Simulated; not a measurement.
Nudged elastic band, with input and output: AlGeH₅ClO₂F (part 2 of 2)

Continued. System: AlGeH₅ClO₂F. Method: RKS B3LYP/def2-SVP. It belongs to a series of runs on one base structure; here: band between the two ends.

Geometry of the input (Å):
```
Ge 0.1596  -0.1265  0.4203
F  1.1514  0.8545  1.5143
Cl 1.2377  0.2734  -1.4256
H  -1.2179  0.4894  0.6430
O  -0.6974  -1.7959  -0.4680
H  -0.6549  -1.7988  -1.4334
O  0.6906  -1.6268  1.4399
Al -0.0320  -3.1628  0.5855
H  1.0884  -4.0034  -0.1571
H  -1.1146  -3.8226  1.5309
H  1.2653  -1.4160  2.1895
```

What the program printed, continued
```
NEB iter  36: max|band force component| = 5.029e-2 eV/Å  barrier→ = 0.9012 eV  barrier← = 0.0000 eV  Δτ_max = 0.0125 Å  (162 SCF iters)
the calculation of the forces begins
reference -82518.09658101 eV, -3032.4841165773 hartree; 46, 46 occupied and 89, 89 virtual orbitals, 1364 factors
1364 factors; integrals over basis functions are off by at most 9.9e-4 eV
mean field -82518.07018959 eV, -3032.4831467105 hartree, gradient 5.5e-5 eV, S^2 0.000000; 1 other end points of the search recorded, 0 dependent functions left out
the calculation of the forces begins
reference -82518.07047878 eV, -3032.4831573382 hartree; 46, 46 occupied and 89, 89 virtual orbitals, 1364 factors
NEB iter  37: max|band force component| = 3.531e-2 eV/Å  barrier→ = 0.9012 eV  barrier← = 0.0000 eV  Δτ_max = 0.0000 Å  (326 SCF iters)
```

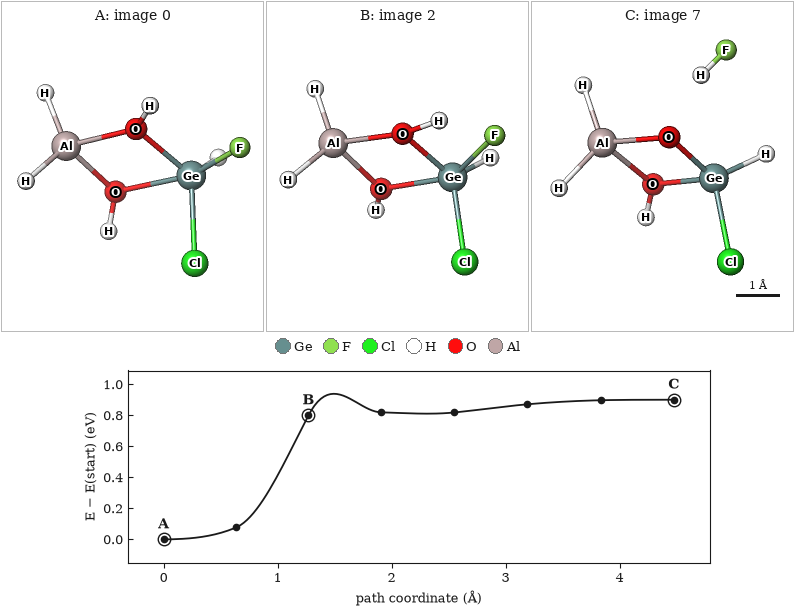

Images of the last band (counted from 0; ball-and-stick, seen at a tilt) above the energy along the path; the line is a cubic interpolation that uses the forces. No image lies above both ends; the end is 0.901 eV above the start. The path is 4.48 Å long. The band converged in 37 iterations.

```
Total energy: -82518.06705783 eV, -3032.4830316205 hartree
Atom 0 at     0.312563    -0.362813    -0.121430 Å, force     0.002996    -0.000811    -0.000179 eV/Å
Atom 1 at     0.254811    -0.191508     2.957808 Å, force    -0.003172     0.004867     0.005215 eV/Å
Atom 2 at     1.351544     0.099959    -1.949749 Å, force    -0.003634    -0.004391     0.003760 eV/Å
Atom 3 at    -0.426341     0.862013     0.398487 Å, force    -0.003939    -0.000682    -0.000442 eV/Å
Atom 4 at    -0.847908    -1.784869    -0.498983 Å, force     0.013986    -0.000114     0.010200 eV/Å
Atom 5 at    -1.261037    -1.923583    -1.363289 Å, force    -0.008121     0.000981    -0.011051 eV/Å
Atom 6 at     1.142101    -1.465507     0.948128 Å, force     0.003427     0.001258    -0.001097 eV/Å
Atom 7 at     0.247572    -3.040959     0.619127 Å, force    -0.003240     0.000531     0.003165 eV/Å
Atom 8 at     0.944260    -4.026973    -0.406077 Å, force    -0.000760     0.002180    -0.001041 eV/Å
Atom 9 at    -0.618393    -3.534673     1.844303 Å, force    -0.002083    -0.002389    -0.003418 eV/Å
Atom 10 at     0.777027    -0.766388     2.410974 Å, force     0.004541    -0.001429    -0.005112 eV/Å
Dipole moment:    -0.377911     0.264984    -0.806544 e Å
this run last wrote the band of iteration 37 to [file]
```

The last band as extended XYZ (Å, eV, eV/Å)
```
11
Properties=species:S:1:pos:R:3:forces:R:3 image=0 energy=-82518.96794
Ge    0.1596   -0.1265    0.4203    0.0221   0.0111  -0.0294
F     1.1514    0.8545    1.5143   -0.0050  -0.0043   0.0018
Cl    1.2377    0.2734   -1.4256   -0.0223  -0.0059   0.0227
H    -1.2179    0.4894    0.6430    0.0073  -0.0073  -0.0039
O    -0.6974   -1.7959   -0.4680   -0.0051  -0.0195   0.0203
H    -0.6549   -1.7988   -1.4334    0.0061   0.0103  -0.0139
O     0.6906   -1.6268    1.4399   -0.0072  -0.0175  -0.0014
Al   -0.0320   -3.1628    0.5855    0.0144   0.0295  -0.0005
H     1.0884   -4.0034   -0.1571   -0.0065   0.0051   0.0029
H    -1.1146   -3.8226    1.5309   -0.0035   0.0004   0.0018
H     1.2653   -1.4160    2.1895   -0.0004  -0.0019  -0.0004
11
Properties=species:S:1:pos:R:3:forces:R:3 image=1 energy=-82518.89099
Ge    0.1923   -0.1341    0.3869    0.0005   0.0857   0.0221
F     1.0716    0.7754    1.6526   -0.0549   0.1496  -0.1400
Cl    1.4048    0.3411   -1.3316   -0.0201  -0.0261  -0.0314
H    -1.1819    0.5114    0.5103   -0.0578  -0.0121  -0.0207
O    -0.6376   -1.8296   -0.4885    0.0190   0.0540   0.0548
H    -1.1423   -1.8403   -1.3098    0.0797   0.0481   0.0047
O     0.7563   -1.6226    1.3750   -0.0186  -0.0329   0.0192
Al    0.0379   -3.1826    0.5667   -0.0121   0.0061  -0.0107
H     1.1650   -4.0499   -0.1302    0.0042   0.0238   0.0073
H    -1.0677   -3.8345    1.4956    0.0131   0.0035   0.0251
H     1.2779   -1.2695    2.1123    0.0470  -0.2998   0.0696
11
Properties=species:S:1:pos:R:3:forces:R:3 image=2 energy=-82518.16775
Ge    0.1690   -0.2632    0.3212    0.2378   0.4288   0.3570
F     1.2005    0.5322    1.8549   -0.3898   0.0028  -0.6931
Cl    1.4072    0.3855   -1.3027    0.0227  -0.0072  -0.0301
H    -1.0870    0.5410    0.5836   -0.1682   0.0352  -0.0101
O    -0.6775   -1.8701   -0.5486    0.1742   0.1817   0.2489
H    -1.3082   -1.8972   -1.2842    0.2326   0.0670   0.1892
O     0.8066   -1.6197    1.3578    0.1261   0.0670   0.2291
Al    0.0648   -3.1913    0.5837    0.0106   0.1092   0.0154
H     1.1300   -4.0836   -0.1797    0.0230   0.0846   0.0562
H    -1.0762   -3.8426    1.4712    0.0423   0.0524   0.0553
H     1.2470   -0.8262    1.9822   -0.3114  -1.0215  -0.4178
11
Properties=species:S:1:pos:R:3:forces:R:3 image=3 energy=-82518.14812
Ge    0.0706   -0.4364    0.2041    0.0059  -0.0168   0.0128
F     1.4182    0.5049    2.1074    0.0024  -0.0054   0.0018
Cl    1.3392    0.4118   -1.3070   -0.0181  -0.0068  -0.0029
H    -1.0158    0.5297    0.6601    0.0000   0.0048   0.0083
O    -0.7873   -1.9098   -0.6173   -0.0066   0.0157   0.0204
H    -1.4613   -1.9008   -1.3081    0.0295  -0.0077  -0.0369
O     0.7795   -1.6676    1.2359   -0.0076   0.0085  -0.0159
Al    0.0736   -3.2250    0.5622   -0.0006   0.0098   0.0059
H     1.0910   -4.1069   -0.2728   -0.0086   0.0037  -0.0040
H    -1.0617   -3.8770    1.4579    0.0047  -0.0001   0.0140
H     1.4301   -0.4583    2.1171   -0.0010  -0.0056  -0.0034
11
Properties=species:S:1:pos:R:3:forces:R:3 image=4 energy=-82518.14911
Ge    0.0551   -0.4353    0.1601   -0.0126  -0.0028   0.0304
F     1.3411    0.4599    2.3422    0.0273   0.0164  -0.0429
Cl    1.2515    0.2950   -1.4702    0.0090   0.0144   0.0203
H    -0.9160    0.6202    0.6665   -0.0187  -0.0110   0.0081
O    -0.9355   -1.8870   -0.5402    0.0183  -0.0081  -0.0116
H    -1.1656   -1.9549   -1.4780    0.0045   0.0011  -0.0018
O     0.8125   -1.6370    1.1838   -0.0236  -0.0192   0.0094
Al    0.0639   -3.1978    0.5716   -0.0086   0.0089   0.0042
H     0.9366   -4.0472   -0.4436    0.0080   0.0004   0.0068
H    -0.9083   -3.8607    1.6289   -0.0237  -0.0177  -0.0138
H     1.3410   -0.4903    2.2183    0.0202   0.0177  -0.0091
11
Properties=species:S:1:pos:R:3:forces:R:3 image=5 energy=-82518.09630
Ge    0.1187   -0.4230    0.0288   -0.0085  -0.0024   0.0117
F     1.0096    0.3257    2.7025    0.0298   0.0257  -0.0209
Cl    1.2815    0.2591   -1.6477    0.0058   0.0070   0.0210
H    -0.7964    0.6778    0.5429   -0.0170  -0.0086   0.0053
O    -0.8942   -1.8909   -0.5711    0.0029  -0.0048  -0.0060
H    -1.2041   -1.9900   -1.4826    0.0066  -0.0011  -0.0077
O     0.9174   -1.5706    1.0762   -0.0137  -0.0073   0.0114
Al    0.1422   -3.1575    0.5740   -0.0071  -0.0046  -0.0017
H     0.9775   -4.0617   -0.4234    0.0035  -0.0008   0.0011
H    -0.8081   -3.7532    1.6893   -0.0141  -0.0130  -0.0108
H     1.1321   -0.5510    2.3505    0.0117   0.0101  -0.0035
11
Properties=species:S:1:pos:R:3:forces:R:3 image=6 energy=-82518.07019
Ge    0.2168   -0.3947   -0.0654   -0.0026  -0.0015   0.0019
F     0.6158    0.0830    2.9241    0.0089   0.0072  -0.0008
Cl    1.3416    0.1855   -1.8061    0.0009   0.0022   0.0045
H    -0.6245    0.7646    0.4477   -0.0050  -0.0025   0.0011
O    -0.8568   -1.8495   -0.5687    0.0020  -0.0010  -0.0033
H    -1.2003   -1.9750   -1.4650    0.0011  -0.0014  -0.0025
O     1.0246   -1.5117    1.0056   -0.0037  -0.0017   0.0018
Al    0.1931   -3.0987    0.5932   -0.0019  -0.0010  -0.0008
H     0.9744   -4.0557   -0.3980    0.0008  -0.0009   0.0005
H    -0.7396   -3.6270    1.7551   -0.0042  -0.0025  -0.0027
H     0.9312   -0.6561    2.4168    0.0035   0.0029   0.0005
11
Properties=species:S:1:pos:R:3:forces:R:3 image=7 energy=-82518.06677
Ge    0.3126   -0.3628   -0.1214    0.0030  -0.0008  -0.0002
F     0.2548   -0.1915    2.9578   -0.0032   0.0049   0.0052
Cl    1.3515    0.1000   -1.9497   -0.0036  -0.0044   0.0038
H    -0.4263    0.8620    0.3985   -0.0039  -0.0007  -0.0004
O    -0.8479   -1.7849   -0.4990    0.0140  -0.0001   0.0102
H    -1.2610   -1.9236   -1.3633   -0.0081   0.0010  -0.0111
O     1.1421   -1.4655    0.9481    0.0034   0.0013  -0.0011
Al    0.2476   -3.0410    0.6191   -0.0032   0.0005   0.0032
H     0.9443   -4.0270   -0.4061   -0.0008   0.0022  -0.0010
H    -0.6184   -3.5347    1.8443   -0.0021  -0.0024  -0.0034
H     0.7770   -0.7664    2.4110    0.0045  -0.0014  -0.0051
```

Key numbers

```csv
quantity,value
outcome,converged
"highest image above the start",0.901 eV
"highest image above the end",0.000 eV
wall time,9.8 min (CPU time 37 min)
peak memory,0.39 GiB
```

Remarks

Whether the highest image is a saddle point, and of what order, was not checked.

Hardware used: 4 threads of Arm Neoverse V2. The host was shared with other jobs. The program was a development build.
